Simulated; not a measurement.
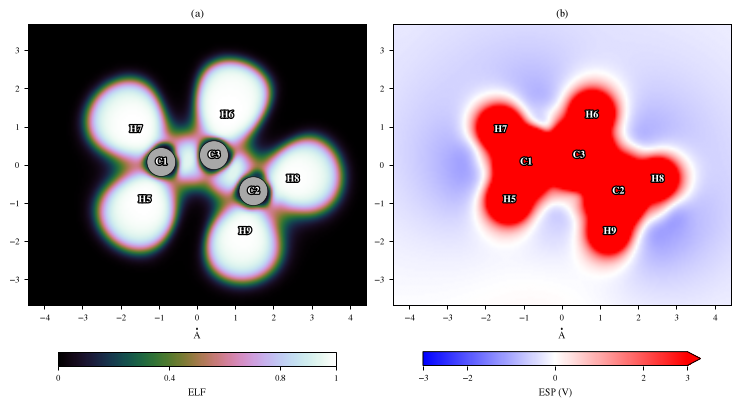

Figure. C$_{3}$H$_{5}$K. (a) ELF; (b) molecular electrostatic potential on the plane of atoms C2, C3 and H6. Grey discs cover the atomic cores in the ELF map.

Geometry: PBE0-D3(BJ)/def2-SVP.

Level of theory: isolated molecule in a Gaussian basis; Kohn-Sham density functional theory, functional PBE0.

```yaml
atoms:
  - { symbol: C, position_ang: [0.6826, 0.7443, -1.4045] }
  - { symbol: C, position_ang: [0.2971, 0.6812, 1.0985] }
  - { symbol: C, position_ang: [0.3084, 1.2750, -0.1667] }
  - { symbol: K, position_ang: [-1.4495, -0.8540, -0.4917] }
  - { symbol: H, position_ang: [1.3446, -0.1350, -1.4385] }
  - { symbol: H, position_ang: [-0.1537, 2.2757, -0.2125] }
  - { symbol: H, position_ang: [0.7137, 1.3900, -2.2859] }
  - { symbol: H, position_ang: [0.0562, 1.2822, 1.9790] }
  - { symbol: H, position_ang: [0.9246, -0.2040, 1.2868] }
```

Q: Describe what can be read from this map.

A: The section cuts through C and H sites.
C–C (1.40 Å): the ELF peaks at about 0.95 between the atoms (a covalent bond).
C–H (1.09 Å): the ELF climbs to about 1 towards the hydrogen, as it does in any bond to H (an ordinary covalent bond to hydrogen).
Outside the dense part of the molecule the potential is most negative (−1.1 V) near H7 and H8.

The run behind this (9 atoms in its input) took 5.1 s on 2 threads of Arm Neoverse V2. Launch command: `dft run input.yaml --threads 2 --pin off --max-ram 4350MiB --events-out events.jsonl --progress --plain --runs-dir runs`. The host was shared with other jobs. The program was a development build.
